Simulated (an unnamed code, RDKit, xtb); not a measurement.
# Isomers of C3H11N2PSi, a sample narrowed down, part 2 of 2

Which of a sample of isomers of C3H11N2PSi is the most stable in the gas at 298.15 K, and what are its properties? The sample is small against all isomers, and the most stable one of this formula need not be in it.

xtb, the unnamed code and PySCF; isolated molecules.

## Step 10: c604c at MP2/def2-TZVPP

File input.yaml:

```yaml
crystal:
  periodic: [false, false, false]
  atoms:
    - {symbol: C, position_ang: [-0.695617, -0.673881, 0.231188]}
    - {symbol: C, position_ang: [-0.924223, -1.503323, -1.052411]}
    - {symbol: C, position_ang: [-1.550997, -0.589547, -2.123009]}
    - {symbol: N, position_ang: [1.450296, 1.431668, -0.286386]}
    - {symbol: N, position_ang: [-0.884233, 0.703979, -2.007703]}
    - {symbol: P, position_ang: [-1.232180, 2.891314, 0.506246]}
    - {symbol: Si, position_ang: [-0.237695, 1.050928, -0.423834]}
    - {symbol: H, position_ang: [1.761837, 2.395342, -0.365059]}
    - {symbol: H, position_ang: [2.146922, 0.799133, -0.672264]}
    - {symbol: H, position_ang: [-2.539815, 2.315692, 0.516707]}
    - {symbol: H, position_ang: [-0.946934, 2.529270, 1.859462]}
    - {symbol: H, position_ang: [0.064998, -1.114077, 0.894381]}
    - {symbol: H, position_ang: [-1.628124, -0.598108, 0.817616]}
    - {symbol: H, position_ang: [-1.554050, -2.391297, -0.876342]}
    - {symbol: H, position_ang: [0.047448, -1.868644, -1.428193]}
    - {symbol: H, position_ang: [-2.648304, -0.518605, -1.958489]}
    - {symbol: H, position_ang: [-1.414539, -1.026072, -3.129397]}
    - {symbol: H, position_ang: [-1.071269, 1.375199, -2.743938]}
basis:
  gaussian: {orbitals: def2-TZVPP}
correlation: {method: mp2, frozen_orbitals: {C: 1, P: 5, Si: 5, "N": 1, H: 0}}
```

The run is started by

```bash
dft run input.yaml --threads 4 --pin off --max-ram 7830MiB --events-out events.jsonl --progress --plain --runs-dir runs
```

The program printed:

```text
Warning: RAYON_NUM_THREADS=4 ignored (pool sized by the plan → 4); use --threads N
Functional definition: HF
  name "HF"
  exchange = exact_x
  correlation = 0
2285 factors; integrals over basis functions are off by at most 1.1e-3 eV
mean field evaluation 1: about -23360.9342 eV, gradient 5.2e1 eV
mean field evaluation 2: about -23361.3535 eV, gradient 5.2e1 eV
mean field evaluation 4: about -23367.9738 eV, gradient 5.4e0 eV
mean field evaluation 8: about -23368.0968 eV, gradient 4.2e-1 eV
mean field evaluation 16: about -23368.0977 eV, gradient 1.7e-6 eV
mean field -23368.09771715 eV, -858.7617516399 hartree, gradient 1.7e-6 eV, S^2 0.000000; 0 other end points of the search recorded, 0 dependent functions left out
15 core orbitals not correlated: weight in the atoms' cores, before any rotation towards them, 1.000 or more for the frozen orbitals, at most 0.000 for the correlated occupied ones
reference -23368.09771715 eV, -858.7617516399 hartree; 21, 21 occupied and 357, 357 virtual orbitals, 2285 factors
second order -33.05645248 eV of doubles, -0.00000000 eV of singles
Total energy: -23401.15416964 eV, -859.9765538622 hartree
```

It took 10 s on 4 threads of Arm Neoverse V2, shared host; peak memory 1.6 GiB.

## Step 11: c352c at CCSD(T)/def2-SVP

File input.yaml:

```yaml
crystal:
  periodic: [false, false, false]
  atoms:
    - {symbol: C, position_ang: [-0.845957, -0.218369, -2.077698]}
    - {symbol: C, position_ang: [-0.001448, 0.115992, -3.311288]}
    - {symbol: C, position_ang: [0.188461, 1.618821, -3.536461]}
    - {symbol: "N", position_ang: [-0.237848, 0.304072, -0.856945]}
    - {symbol: N, position_ang: [0.840014, 2.261652, -2.395968]}
    - {symbol: P, position_ang: [2.180338, 1.840671, 0.720582]}
    - {symbol: Si, position_ang: [0.433722, 1.899884, -0.745409]}
    - {symbol: H, position_ang: [2.459903, 3.239570, 0.608379]}
    - {symbol: H, position_ang: [3.142613, 1.458273, -0.263272]}
    - {symbol: H, position_ang: [-0.492330, 2.926200, -0.143619]}
    - {symbol: H, position_ang: [-0.547638, -0.156802, -0.007719]}
    - {symbol: H, position_ang: [-0.933720, -1.315596, -1.995798]}
    - {symbol: H, position_ang: [-1.879063, 0.162237, -2.237451]}
    - {symbol: H, position_ang: [-0.484480, -0.317083, -4.203476]}
    - {symbol: H, position_ang: [0.988668, -0.359052, -3.204103]}
    - {symbol: H, position_ang: [-0.801071, 2.070445, -3.769202]}
    - {symbol: H, position_ang: [0.810573, 1.764709, -4.437052]}
    - {symbol: H, position_ang: [1.207329, 3.184080, -2.607515]}
basis:
  gaussian:
    orbitals: def2-SVP
correlation:
  method: ccsd_t
  frozen_orbitals: {C: 1, P: 5, Si: 5, "N": 1, H: 0}
```

The run is started by

```bash
dft run input.yaml --threads 4 --pin off --max-ram 7830MiB --events-out events.jsonl --progress --plain --runs-dir runs
```

The program printed, shortened:

```text
Warning: RAYON_NUM_THREADS=4 ignored (pool sized by the plan → 4); use --threads N
[... 2 set-up lines as earlier in the session ...]
[...]
1625 factors; integrals over basis functions are off by at most 1.2e-3 eV
[...]
mean field -23354.40399999 eV, -858.2585168161 hartree, gradient 1.0e-6 eV, S^2 0.000000; 0 other end points of the search recorded, 0 dependent functions left out
15 core orbitals not correlated: weight in the atoms' cores, before any rotation towards them, 1.000 or more for the frozen orbitals, at most 0.000 for the correlated occupied ones
reference -23354.40399999 eV, -858.2585168161 hartree; 21, 21 occupied and 125, 125 virtual orbitals, 1625 factors
second order -26.39374539 eV of doubles, -0.00000000 eV of singles
cycle   1  -27.80013542 eV  change    -1.4e0 eV  update   1.1e-1
[...]
cycle   9  -28.68162988 eV  change    5.4e-7 eV  update   1.8e-5
perturbative correction -0.88993730 eV, -0.0327045927 hartree
Total energy: -23383.97556718 eV, -859.3452518660 hartree
```

It took 35 s on 4 threads of Arm Neoverse V2, shared host; peak memory 1.6 GiB.

## Step 12: The ranking

Energies in kcal/mol from c604c; G adds the thermal terms to the CCSD(T)/def2-SVP + MP2/def2-TZVPP - MP2/def2-SVP energy. The columns left of the relaxed level are at the tight-binding geometries.

| label | SMILES | spin | GFN2-xTB | HF/STO-3G | r2SCAN-D4/def2-SVP | B3LYP/def2-SVP | HF/def2-SVP | MP2/def2-SVP | CCSD(T)/def2-SVP + MP2/def2-TZVPP - MP2/def2-SVP | G | share at equilibrium | T1 |
| --- | --- | --- | --- | --- | --- | --- | --- | --- | --- | --- | --- | --- |
| c604c | N[Si@]1(P)CCCN1 | singlet | 0.0 | 0.0 | 0.0 | 0.0 | 0.0 | 0.0 | 0.0 | 0.0 | 100.0 % | 0.011 |
| c352c | P[SiH]1NCCCN1 | singlet | -10.5 | 11.7 | 14.9 | 11.7 | 10.6 | 13.9 | 16.6 | 16.8 | < 0.1 % | 0.010 |
| c985d | CN1CCN[Si@@H]1P | singlet | -9.8 | 16.2 | 24.5 | 20.1 | 19.9 | 22.7 | 25.5 | 24.6 | < 0.1 % | 0.011 |

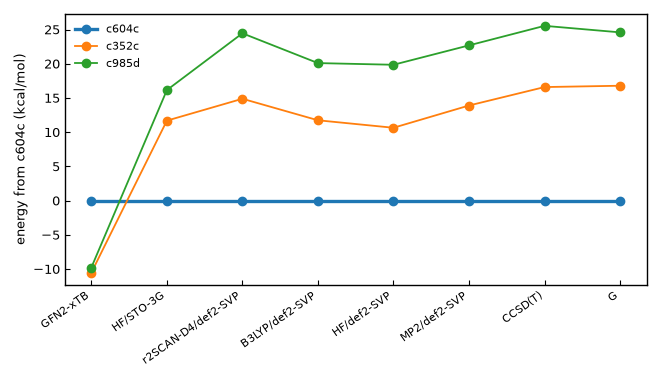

The finalists at each level, measured from c604c.

Lowest found: c604c, `N[Si@]1(P)CCCN1`, a singlet. Some bond lengths: C1–C2 1.545 Å, C2–C3 1.541 Å, C3–N5 1.460 Å, C1–Si7 1.901 Å, N4–Si7 1.736 Å, N5–Si7 1.746 Å, P6–Si7 2.289 Å, N4–H8 1.016 Å, N4–H9 1.017 Å, P6–H10 1.429 Å, P6–H11 1.430 Å, C1–H12 1.101 Å, C1–H13 1.104 Å, C2–H14 1.103 Å, C2–H15 1.104 Å, C3–H16 1.112 Å. Some angles: C1–C2–C3 108.6°, C2–C1–Si7 103.7°, C2–C3–N5 106.5°, C3–N5–Si7 114.6°, C1–Si7–N4 114.0°, C1–Si7–N5 92.5°, C1–Si7–P6 119.0°, N4–Si7–N5 118.4°, N4–Si7–P6 102.4°, N5–Si7–P6 111.6°.

```xyz
18

C    -0.6956   -0.6739    0.2312
C    -0.9242   -1.5033   -1.0524
C    -1.5510   -0.5895   -2.1230
N     1.4503    1.4317   -0.2864
N    -0.8842    0.7040   -2.0077
P    -1.2322    2.8913    0.5062
Si   -0.2377    1.0509   -0.4238
H     1.7618    2.3953   -0.3651
H     2.1469    0.7991   -0.6723
H    -2.5398    2.3157    0.5167
H    -0.9469    2.5293    1.8595
H     0.0650   -1.1141    0.8944
H    -1.6281   -0.5981    0.8176
H    -1.5540   -2.3913   -0.8763
H     0.0474   -1.8686   -1.4282
H    -2.6483   -0.5186   -1.9585
H    -1.4145   -1.0261   -3.1294
H    -1.0713    1.3752   -2.7439
```

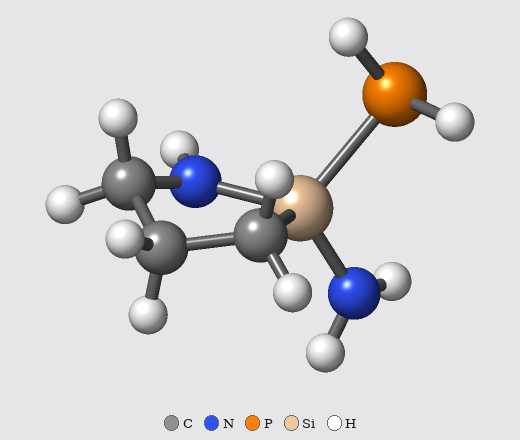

The lowest structure found, seen from a chosen angle (carbon grey, nitrogen blue, phosphorus orange, silicon light orange, hydrogen white).

## Step 13: Outcome

What follows sums up all 2 parts.

| quantity | value |
| --- | --- |
| lowest structure found | N[Si@]1(P)CCCN1, singlet |
| next finalist | P[SiH]1NCCCN1, singlet, 16.8 kcal/mol higher in G |
| share at equilibrium, among the finalists | 100.0 % |
| funnel | 27 starts, 24 minima at GFN2-xTB, 8 screening runs, 3 relaxed, 3 ranked |

**Reading.** The search ends on `N[Si@]1(P)CCCN1`. Among the finalists first place is clear (16.8 kcal/mol); structures outside the list aren't covered. HF/STO-3G, r2SCAN-D4/def2-SVP, B3LYP/def2-SVP, HF/def2-SVP and MP2/def2-SVP already put its bonding pattern lowest among the structures in one piece; GFN2-xTB favours the singlet P[SiH]1NCCCN1 (c352a, not a finalist). 2 minima inside the window were never screened. Lowest found is not proven lowest: the search is finite, and each finalist counts with one conformer. Only 7 drawn patterns were tried, so whole families of isomers are missing, and the result ranks this sample alone. The lowest isomer need not be the one that is made and kept in a bottle, which depends on barriers.
